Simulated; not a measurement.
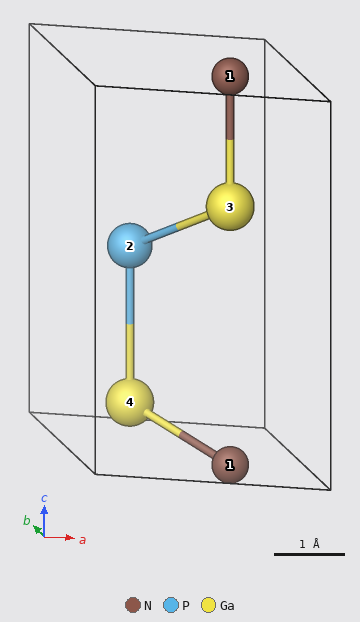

Fig. 1: The structure as given in the input (ball-and-stick view of the cell of the calculation, seen slightly off an axis; atoms are numbered from 1 in the order of the input). An atom can appear more than once, as a periodic image.

## Wannier-function calculation of Ga2PN

The run: Wannier-function calculation of Ga2PN (P3m1, 4 atoms in the cell). Method and program: DFT, PBE, plane waves, PAW, no spin polarisation.

The structure was built on a prototype by a generator; it need not be a known phase. The geometry comes from this level: r2SCAN. It belongs to a series of runs on one base structure; here: plain search. Figures and captions count atoms from 1; the log counts them from 0 in places.

Input:
```yaml
crystal:
  lattice:
    - [3.5136474857, 0.0, 0.0]
    - [-1.7568237429, 3.0429079826, 0.0]
    - [0.0, 0.0, 5.8368505508]
  atoms:
    - { symbol: "N", position: [0.6666666667, 0.3333333333, -0.0015350822] }
    - { symbol: P, position: [0.3333333333, 0.6666666667, 0.4958318141] }
    - { symbol: Ga, position: [0.6666666667, 0.3333333333, 0.6632244454] }
    - { symbol: Ga, position: [0.3333333333, 0.6666666667, 0.0924788227] }
kpoints:
  mp_grid: { grid: [6, 6, 4] }
  band_path:
    path:
      - [[0.0, 0.0, 0.0], [0.5, 5.058629698009e-17, -1.327647959904e-18], [0.3333333333333, 0.3333333333333, -8.850986399357e-19], [0.0, 0.0, 0.0], [-1.871807121395e-35, 2.34225545021e-35, 0.5], [0.5, 5.070667099144e-17, 0.5], [0.3333333333333, 0.3333333333333, 0.5], [-1.871807121395e-35, 2.34225545021e-35, 0.5]]
      - [[0.5, 5.070667099144e-17, 0.5], [0.5, 5.058629698009e-17, -1.327647959904e-18]]
      - [[0.3333333333333, 0.3333333333333, 0.5], [0.3333333333333, 0.3333333333333, -8.850986399357e-19]]
    npoints: 10
hamiltonian:
  xc: pbe
scf:
  occupations: { method: fermi_dirac, width: 0.02 }
  n_extra_bands: 6
output:
  forces: false
  stress: false
  eigenvalues: true
  wannier:
    kmesh: [6, 6, 4]
    projections: [{ species: "N", l: p, shell: 2 }, { species: P, l: p, shell: 3 }]
    minimise: true
    write_hr: true
    conv_tol: 1.0e-08
    max_iter: 1000
    stability_check: false
  write_density: true
  write_potential: true
  elf: true
  volumetric_format: npy
```

File wannier.win:
```
! dft wannier90 interface
! projections by site (counted from 0) and shell: 0 2P, 1 3P
! states of the run's bands (counted from 1): combinations of 13-19
! their least projectability: 0.5447
num_bands = 6
num_wann  = 6
num_iter  = 2000
conv_tol = 1e-8
conv_window = 5
guiding_centres = true
write_hr = true

begin unit_cell_cart
Ang
        3.513647485723371    2.886754719531978e-11                      0.0
      -1.7568237428866855       3.0429079825653265                      0.0
                      0.0                      0.0             5.8368505508
end unit_cell_cart

begin atoms_frac
N         0.6666666666666666      0.33333333333333326            -0.0015350822
P         0.3333333333333333       0.6666666666666666             0.4958318141
Ga        0.6666666666666666      0.33333333333333326             0.6632244454
Ga        0.3333333333333333       0.6666666666666666             0.0924788227
end atoms_frac

mp_grid = 6 6 4
```

Machine: 4 threads of Arm Neoverse V1, 24 GiB of memory available, shared host.

Command:
```bash
dft run input.yaml --threads 4 --pin off --max-ram 3686MiB --backend cpu --events-out ev --progress --plain --runs-dir out
```

What the program printed:
```
scf.n_extra_bands = 6 over 18 filled bands (N_el = 36.0): the run solves 24 bands
Engine: dft, aarch64-unknown-linux-gnu
Pseudopotentials: kind: paw
Pseudopotential: N, paw, valence charge 5, recommended cutoff 420 eV (normal), N.paw
Pseudopotential: P, paw, valence charge 5, recommended cutoff 420 eV (normal), P.paw
Pseudopotential: Ga, paw, valence charge 13, recommended cutoff 420 eV (normal), Ga.paw
Functional definition: PBE
  parameter kappa = 0.804
  parameter beta = 0.06672455060314922
  exchange = pbe_x(kappa = kappa, mu = beta*pi^2/3)
  correlation = pbe_c(beta = beta)
Crystal: 4 atoms, lattice volume = 62.406 Å³
Basis set: ecut = 420 eV, 1225 PW (Γ)
Bands: 24, of which v1, the nominal top of the filled ones, is band 18 counted from 1 (17 counted from 0)
Symmetry: 6 space group operations
Space group: P3m1 (ITA 156), of the structure as read, at distance tolerance 4.0e-5 Å
k-points: 24 of 144 (time reversal used)
Non-local potential: N, projectors of the file, l = 0: 2, l = 1: 2, l = 2: 1
Non-local potential: P, projectors of the file, l = 0: 2, l = 1: 2, l = 2: 2
Non-local potential: Ga, projectors of the file, l = 0: 2, l = 1: 2, l = 2: 3, l = 3: 1
PAW form: soft (Blöchl's): semilocal exchange-correlation on the pseudo side does not see the compensation charge
PAW one-centre angular grid: N, 110 points (default); XC on 64 Gauss nodes
PAW one-centre angular grid: P, 110 points (default); XC on 64 Gauss nodes
PAW one-centre angular grid: Ga, 590 points (default); XC on 64 Gauss nodes
Initial density: superposition of atomic densities (neutral atoms: chi_scale 0, normalization atom), corrected by the library's trained network
Initial wavefunctions: pseudopotential atomic-orbital guess
Functional: x = pbe(κ = 0.804, μ = 0.2195149727645171), c = pbe(β = 0.06672455060314922)
SCF iter   1: F=—  HF=-8706.376757 eV  |F-HF|=—  |Δ(HF+E_count)|=         —  Δρ=3.00e-3  dr2=1.22e-2  ethr=1.77e-3  ⟨swp⟩=6.4  Hψ=2824  notcnv=0
preconditioner: auto → Resta (q_TF=auto, 2.489 Å⁻¹)  ε∞=4.2  [insulator: Δε(μ)=0.073 eV  Ē_g=15.721 eV  σ=0.020 eV  W_gap=0.52  n_scr=22 (ndim 8)  ℏωp=28.2 eV  f_vac=0.009  D(μ)=0.56/eV (n_scr^D=2)  ε∞_Penn≈4.2]
SCF iter   2: F=—  HF=-8706.375475 eV  |F-HF|=—  |Δ(HF+E_count)|=   1.28e-3  Δρ=1.38e-3  dr2=2.94e-3  ethr=3.39e-5  ⟨swp⟩=2.0  Hψ=967  notcnv=0  defer=32
SCF iter   3: F=—  HF=-8706.375158 eV  |F-HF|=—  |Δ(HF+E_count)|=   3.17e-4  Δρ=4.66e-4  dr2=1.05e-4  ethr=8.17e-6  ⟨swp⟩=3.0  Hψ=1033  notcnv=0  defer=32
SCF iter   4: F=—  HF=-8706.375105 eV  |F-HF|=—  |Δ(HF+E_count)|=   5.31e-5  Δρ=2.12e-4  dr2=2.26e-5  ethr=2.93e-7  ⟨swp⟩=2.0  Hψ=981  notcnv=0  defer=32
SCF iter   5: F=—  HF=-8706.375110 eV  |F-HF|=—  |Δ(HF+E_count)|=   4.45e-6  Δρ=5.32e-5  dr2=3.38e-6  ethr=6.28e-8  ⟨swp⟩=2.0  Hψ=836  notcnv=0  defer=32
SCF iter   6: F=—  HF=-8706.375112 eV  |F-HF|=—  |Δ(HF+E_count)|=   2.13e-6  Δρ=1.72e-5  dr2=2.12e-7  ethr=9.38e-9  ⟨swp⟩=2.2  Hψ=791  notcnv=0  defer=32
SCF iter   7: F=—  HF=-8706.375112 eV  |F-HF|=—  |Δ(HF+E_count)|=   3.01e-7  Δρ=9.51e-6  dr2=4.51e-8  ethr=2.78e-10  ⟨swp⟩=7.5  Hψ=2340  notcnv=0
SCF iter   8: F=-8706.375112 eV  HF=-8706.375112 eV  |F-HF|=2.48e-9  |Δ(HF+E_count)|=   3.95e-8  Δρ=2.78e-6  dr2=4.51e-9  ethr=1.25e-10  ⟨swp⟩=3.0  Hψ=1359  notcnv=0
SCF 1 converged in 8 iterations: F = -8706.375112 eV  dr2 = 4.51e-9
  greatest PAW one-centre occupation: 0.995 electrons in one spin orbital (limit 2), on the Ga atom at site 3 (counted from 0), in its partial waves of l = 2
NSCF: frozen V_eff on 93 k-points
NSCF: frozen V_eff on 26 k-points
the Wannier pass solved 26 of the 144 points of its mesh, and has the states at the others by symmetry: states obtained by the crystal's operations at points that were solved too leave a residual of 2.50e-13 eV (read by the count's bands and the next), within 5.56e-6 eV
NSCF: frozen V_eff on 26 k-points
the Wannier pass solved 26 of the 144 points of its mesh, and has the states at the others by symmetry: states obtained by the crystal's operations at points that were solved too leave a residual of 2.42e-13 eV (read by the count's bands and the next), within 5.56e-6 eV
SCF converged after 8 iterations
Free energy (F): -8706.375112 eV
Harris-Foulkes:  -8706.375112 eV  (|F-HF|=2.48e-9)
Internal energy: -8706.374056 eV  (E = F + TS)
E sigma→0 (E₀):  -8706.374584 eV
Entropy (-TS):   -0.001056 eV (-0.264 meV/atom)
Fermi energy:    9.257974 eV
--- Per-component energies (eV) ---
  E_band       = -75.509672
  E_kinetic    = 431.867081
  E_local      = -4299.535739  (includes V_loc(G=0)·N_el)
  E_nonlocal   = 933.234974
  E_hartree    = 1983.563643
  E_xc         = -259.519236
  E_vxc        = -253.004398  (∫ρ·V_xc dr)
  E_paw        = -4677.888529  (= ΣΔE_a)
  E_vpaw       = -855.198485  (= ΣTr[D̂ρ^β])
  E_aug_tail   = -0.000160  (compensation charges beyond the density's cutoff)
  E_ewald      = -2818.096092
  E_smearing   = -0.001056  (= −TS)
  E_closure    = 0.000000  (closes the sum)
  Σ components = -8706.375112   (vs F -8706.375112, Δ=0.00e0)
--- Band table (eV; the first three rows and the last of 24) ---
  k-point 0: bands = ["-7.2016", "-6.2635", "-6.2635", "-6.2163", "-6.1719", "-6.1719", "-5.7475", "-5.7475", "-5.5917", "-5.5917", "-5.5608", "-3.0334", "1.2983", "6.4062", "6.4062", "7.6700", "8.0500", "9.2893", "9.2893", "13.0081", "14.0661", "14.0661", "14.6621", "16.3754"]
  k-point 1: bands = ["-7.1859", "-6.2635", "-6.2635", "-6.1859", "-6.1723", "-6.1723", "-5.7470", "-5.7470", "-5.5920", "-5.5920", "-5.4937", "-3.4205", "2.1320", "6.0393", "6.4416", "6.4416", "9.2180", "9.2180", "9.2524", "13.1416", "13.7405", "14.1717", "14.1717", "15.8770"]
  k-point 2: bands = ["-7.1708", "-6.2635", "-6.2635", "-6.1726", "-6.1726", "-6.1569", "-5.7466", "-5.7466", "-5.5923", "-5.5923", "-5.3967", "-3.7865", "3.6624", "4.3014", "6.4785", "6.4785", "9.1455", "9.1455", "9.9151", "12.5100", "13.8575", "14.3457", "14.3457", "15.4102"]
  k-point 23: bands = ["-7.0705", "-6.2915", "-6.2362", "-6.1936", "-6.1463", "-5.8828", "-5.7954", "-5.6968", "-5.6202", "-5.6190", "-4.3280", "-0.8287", "1.6247", "1.9614", "3.7803", "4.6246", "6.0400", "7.0161", "11.5589", "12.2458", "12.6492", "13.9884", "15.3678", "17.3804"]
Wannier search: line search 1 of at most 1000: gauge-dependent spread (as the search counts it) 0.6544781 Å², largest recent change 8.6e-2 Å² against conv_tol 1.0e-8 Å², 0 stops escaped
Wannier search: line search 100 of at most 1000: gauge-dependent spread (as the search counts it) 0.6032326 Å², largest recent change 3.3e-6 Å² against conv_tol 1.0e-8 Å², 0 stops escaped
```

File rho_z.tsv:
```
# z_ang	rho[e/angstrom^3]
# format = dft-planar-average/11
# lattice	3.513647486	0.000000000	0.000000000
# lattice	-1.756823743	3.042907983	0.000000000
# lattice	0.000000000	0.000000000	5.836850551
# sites	4
# site	7	1.756823743	1.014302661	-0.008960045
# site	15	-0.000000000	2.028605322	2.894096197
# site	31	1.756823743	1.014302661	3.871141969
# site	31	-0.000000000	2.028605322	0.539785067
0.000000	7.131051e-1
0.145921	9.271959e-1
0.291843	1.326146e0
0.437764	1.764193e0
0.583685	1.791645e0
0.729606	1.290200e0
0.875528	7.052576e-1
1.021449	3.596113e-1
1.167370	2.130728e-1
1.313291	1.531064e-1
1.459213	1.281005e-1
1.605134	1.222594e-1
1.751055	1.295208e-1
1.896976	1.474904e-1
2.042898	1.747696e-1
2.188819	2.073992e-1
2.334740	2.384774e-1
2.480661	2.632404e-1
2.626583	2.853012e-1
2.772504	3.130081e-1
2.918425	3.508625e-1
3.064347	3.984174e-1
3.210268	4.576101e-1
3.356189	5.560481e-1
3.502110	7.877908e-1
3.648032	1.238477e0
3.793953	1.688766e0
3.939874	1.664219e0
4.085795	1.146083e0
4.231717	6.118663e-1
4.377638	3.196011e-1
4.523559	2.020897e-1
4.669480	1.587061e-1
4.815402	1.496136e-1
4.961323	1.649240e-1
5.107244	2.048095e-1
5.253165	2.728942e-1
5.399087	3.711653e-1
5.545008	4.847390e-1
5.690929	5.929626e-1
```

File v_z.tsv:
```
# z_ang	v_es[eV]	v_tot[eV]
# format = dft-planar-average/11
# xc	pbe
# density_cutoff_ev	1680
# datasets	N=:simpson_from_first_knot:soft	P=:simpson_from_first_knot:soft	Ga=:simpson_from_first_knot:soft
# lattice	3.513647486	0.000000000	0.000000000
# lattice	-1.756823743	3.042907983	0.000000000
# lattice	0.000000000	0.000000000	5.836850551
# sites	4
# site	7	1.756823743	1.014302661	-0.008960045
# site	15	-0.000000000	2.028605322	2.894096197
# site	31	1.756823743	1.014302661	3.871141969
# site	31	-0.000000000	2.028605322	0.539785067
0.000000	-1.168594e0	-1.332402e1
0.145921	-1.580222e0	-1.417111e1
0.291843	-8.526965e-1	-1.356594e1
0.437764	5.572747e-1	-1.194619e1
0.583685	2.101041e0	-9.876761e0
0.729606	3.309922e0	-7.913739e0
0.875528	4.216641e0	-6.106744e0
1.021449	5.269271e0	-4.070971e0
1.167370	6.599608e0	-1.784748e0
1.313291	8.125961e0	4.413183e-1
1.459213	9.506669e0	2.152887e0
1.605134	1.035531e1	3.030651e0
1.751055	1.065185e1	3.193327e0
1.896976	1.045508e1	2.740892e0
2.042898	9.671211e0	1.508504e0
2.188819	8.072889e0	-6.601243e-1
2.334740	5.702386e0	-3.623791e0
2.480661	3.066546e0	-6.877512e0
2.626583	7.488378e-1	-9.864976e0
2.772504	-9.076447e-1	-1.214909e1
2.918425	-1.918740e0	-1.365458e1
3.064347	-2.438051e0	-1.449255e1
3.210268	-2.299713e0	-1.453040e1
3.356189	-1.365432e0	-1.372552e1
3.502110	3.794617e-2	-1.239535e1
3.648032	1.346216e0	-1.098976e1
3.793953	2.230220e0	-9.802062e0
3.939874	2.849540e0	-8.680667e0
4.085795	3.481402e0	-7.388668e0
4.231717	4.258872e0	-5.785142e0
4.377638	5.286330e0	-3.843866e0
4.523559	6.598918e0	-1.692377e0
4.669480	8.061674e0	1.514145e-1
4.815402	9.249686e0	1.378824e0
4.961323	9.803049e0	1.877137e0
5.107244	9.615362e0	1.272383e0
5.253165	8.359593e0	-7.093300e-1
5.399087	6.089440e0	-3.827990e0
5.545008	3.219861e0	-7.536008e0
5.690929	5.280248e-1	-1.098691e1
```

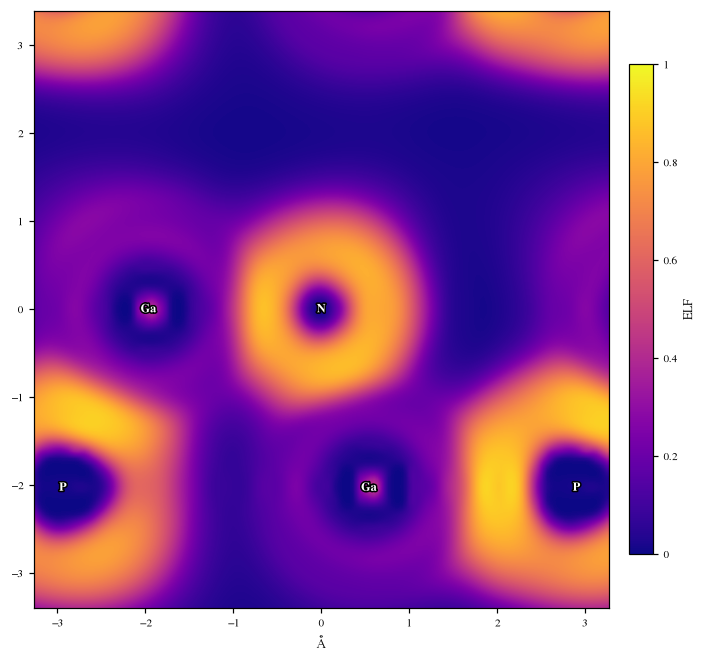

Fig. 2: Electron localisation function on the (110) plane of the conventional cell. The section cuts through N, P and Ga sites. Ga–N (1.96 Å): the ELF is about 0.50 at the midpoint. Ga–P (2.25 Å): the ELF is about 0.75 at the midpoint. Ga–N (2.10 Å): the ELF is about 0.45 at the midpoint. Ga–P (2.35 Å): the ELF peaks at about 0.90 between the atoms, which marks a shared electron pair. In a PAW calculation such maps are meaningful between the atoms, not at the nuclei.

Summary:

| quantity | value |
| --- | --- |
| outcome | converged |
| space group (tolerance 0.01 Å) | P3m1 (156) |
| electrons treated | 36 |
| free energy | −8706.3751 eV |
| total spread of the Wannier functions | 14.094 Å² |
| Fermi energy | 9.258 eV |
| band gap | none (metallic) |
| wall time | 4.8 s (CPU time 18 s) |
| peak memory | 0.38 GiB |

Notes:

Settings chosen away from the usual ones: plain search.
